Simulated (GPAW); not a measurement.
# Ag chain with one Mg atom in line: current against bias, fitted and tested on a withheld row

System: Ag chain with one Mg atom in line, 14 Ag and 1 Mg in the cell. Cell as run: a = 9.000, b = 9.000, c = 40.128 Å, angles 90.0, 90.0, 90.0°, 15 atoms. From the study “A Ag chain with one Mg atom in line: relaxation, then transmission at several levels”.

Method: GPAW LCAO, PAW setups; relaxation of the junction within the symmetry of its start, lead ends held; GPAW LCAO, PAW setups; Landauer transmission from Green's functions with principal layers (ASE), zero bias (GPAW 26.7.0). Settings shared by all rows: DZP basis, PBE, grid spacing 0.2 Å, smearing width 0.1 eV, energies (-2, 2, 0.025) eV, broadening 0.0001 eV, 1×1×2 SCF mesh, 11 k-points along the leads, period 10.64 Å, temperature 300 K. The leads kept an estimated spacing and the cell its length, so the junction may be under some tension or compression. The geometry comes from the orbital basis, which tends to overbind, and kept the symmetry of the start, so a structure of lower symmetry may lie lower. The currents use the zero-bias T(E) throughout, which holds only while the bias is small against the distance to the nearest feature.

Current through one cell, from the zero-bias transmission. not self-consistent under bias; the bias window is split evenly.

The table, with one value held back:

| bias (V) | current (μA) |
| --- | --- |
| 0.1 | 7.5 |
| 0.2 | 15.0 |
| 0.5 | 37.5 |
| 1 | 74.8 |
| 1.5 | ? |
| 2 | 149.0 |

Q: Choose a law, fit it, and give the withheld current (bias = 1.5 V).

**Law.** With a transmission fixed at zero bias and a window split evenly, the current is odd in the bias: the first term is the conductance and the next ones follow the change of the transmission across the window. In symbols, I = c1 V + c3 V³ + c5 V⁵, with current in μA.

**Fit.** Least squares on 5 rows gives c1 = 75.059, c3 = -0.29695 and c5 = 0.039327.

| bias (V) | computed | fit | computed − fit |
| --- | --- | --- | --- |
| 0.1 | 7.5 | 7.51 | -0.01 |
| 0.2 | 15.0 | 15.01 | -0.01 |
| 0.5 | 37.5 | 37.49 | 0.01 |
| 1 | 74.8 | 74.80 | 0.00 |
| 2 | 149.0 | 149.00 | 0.00 |

In this fit the linear term is a conductance of 0.969 G₀ (G₀ = 77.48 μS).

**Prediction.** At bias = 1.5 V the law predicts 111.88 μA. The computed value is 112.1 μA, 0.22 above the prediction (0.2 % of it). The row lies between fitted rows, so this is an interpolation.

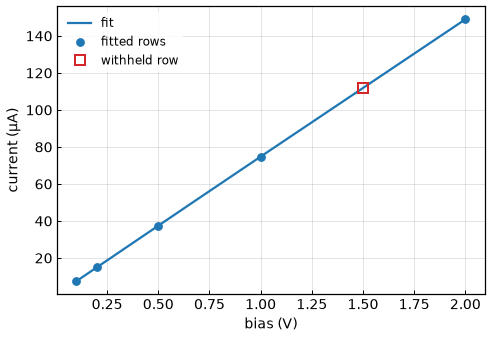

The rows, the fitted law and the withheld row.

The run (GPAW, transmission, PBE, LCAO, MgAg14, 15 atoms, k-mesh 1×1×2, basis dzp, transverse mesh 1×1) took 3.3 min on 1 thread of Arm Neoverse V1, shared host.

[Hosts, paths, dates, database ids (printed as entryN), source tags and the programs' standing remarks are cut or masked in the printed files.]
